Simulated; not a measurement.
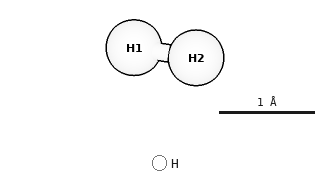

Figure 1. The structure (ball-and-stick view, seen at a tilt; atoms are numbered from 1 in the order of the input). Bond lengths as drawn: H–H 0.76 Å.

H2: single-point calculation

- system: H2
- method: RKS B3LYP-D4/def2-SVPD

Figures and captions count atoms from 1; the log counts them from 0 in places.

Input file
```yaml
crystal:
  periodic: [false, false, false]
  atoms:
    - { symbol: H, position_ang: [0.463684, -0.138993, 2.718356] }
    - { symbol: H, position_ang: [0.414678, -0.012262, 1.96667] }
basis:
  gaussian: { orbitals: def2-SVPD }
hamiltonian:
  xc: { name: B3LYP }
  dispersion: d4
output:
  forces: true
```

Command:
```bash
dft run input.yaml --threads 1 --pin off --max-ram 2560MiB --backend cpu --events-out ev --progress --plain --runs-dir out
```

What the program printed
```
Engine: dft, x86_64-unknown-linux-gnu
Functional definition: B3LYP
  parameter a0 = 0.2
  parameter ax = 0.72
  parameter ac = 0.81
  exchange = (1 - a0 - ax)*slater_x + ax*b88_x + a0*exact_x
  correlation = (1 - ac)*vwn_rpa_c + ac*lyp_c
128 factors; their error is unknown
mean field evaluation 1: about -31.8319 eV, gradient 5.1e0 eV
mean field evaluation 2: about -31.9395 eV, gradient 1.0e0 eV
mean field evaluation 4: about -31.9420 eV, gradient 3.1e-2 eV
mean field evaluation 8: about -31.9420 eV, gradient 3.1e-5 eV
mean field -31.94195539 eV, -1.1738452096 hartree, gradient 3.0e-5 eV, S^2 0.000000; 0 other end points of the search recorded, 0 dependent functions left out
the calculation of the forces begins
reference -31.94206169 eV, -1.1738491159 hartree; 1, 1 occupied and 15, 15 virtual orbitals, 128 factors
Total energy: -31.94522942 eV, -1.1739655280 hartree
Atom 0 at     0.463684    -0.138993     2.718356 Å, force    -0.008238     0.021305    -0.126367 eV/Å
Atom 1 at     0.414678    -0.012262     1.966670 Å, force     0.008238    -0.021305     0.126367 eV/Å
Dipole moment:     0.000000    -0.000000     0.000000 e Å
```

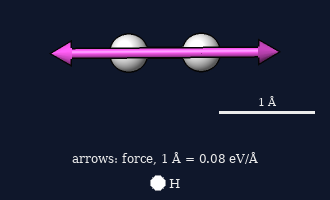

Figure 2. Forces on the atoms as pink arrows (ball-and-stick view, seen at a tilt; atoms are numbered from 1 in the order of the input). The largest act on H1, H2 (0.13 eV/Å). The geometry is not a stationary point of this energy.

Summary

```json
{"quantity": "outcome", "value": "converged"}
{"quantity": "total energy", "value": "−31.9452 eV"}
{"quantity": "mean-field energy", "value": "−31.9421 eV"}
{"quantity": "largest force (length of the vector)", "value": "0.128 eV/Å"}
{"quantity": "hardware", "value": "1 thread of AMD EPYC 7571, 176 GiB of memory available, shared host"}
{"quantity": "peak memory", "value": "0.093 GiB"}
```

Run time: the run behind this (2 atoms in its input) needed 0.3 s (wall time) on one thread of AMD EPYC 7571. The machine was shared, so the time is rough. The program was a development build.
